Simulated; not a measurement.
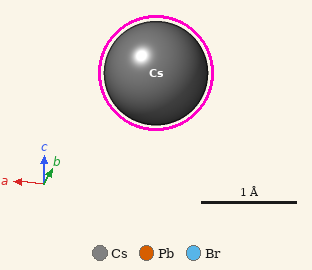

Perfect CsPbBr3. The picture is a ball-and-stick view of the atoms within 3.8 Å of one point, seen from a free direction.

All numbers below come from DFT, PBEsol, PAW, plane waves. Settings: plane-wave cutoff 420 eV; k-point mesh 1 × 1 × 1; mesh shifted by (0.25, 0.25, 0.25); collinear spin. Fermi-Dirac smearing of 0.01 eV. A uniform background neutralises the charged cell. The axes drawn are those of the host's conventional cell.

A caesium atom is replaced by vanadium at the ringed place, in charge state +1. The supercell has 40 sites, and the atoms are relaxed at the host's cell.

### Predict the relaxed surroundings of the defect.

The V atom ends with 5 Br at 2.51 to 2.57 Å. Of the host's atoms, a bromine atom moves furthest from its site, by 1.22 Å. The V atom itself moves about 2.40 Å from where it was put, the exact value depending on how a shift of the host is counted. The cell's net moment is 1.00 μB.

The relaxed defect, seen from the same direction:

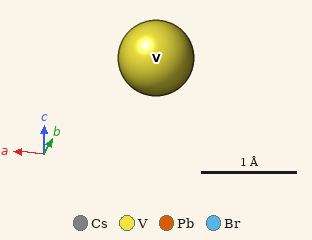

Limits of the set-up: the cell is charged, on a uniform background, and energies carry no finite-size correction.

The PBEsol relaxation behind this (40 atoms in its input) took 2.4 min (wall time) on one NVIDIA GB300 GPU, with 8 threads of Arm Neoverse V2. Command: `dft run in.yaml --threads 8 --pin off --max-ram 118750MiB --runs-dir r --events-out ev --progress --plain --backend cuda --devices 0,`. The machine was shared with other jobs. The program was a development build.
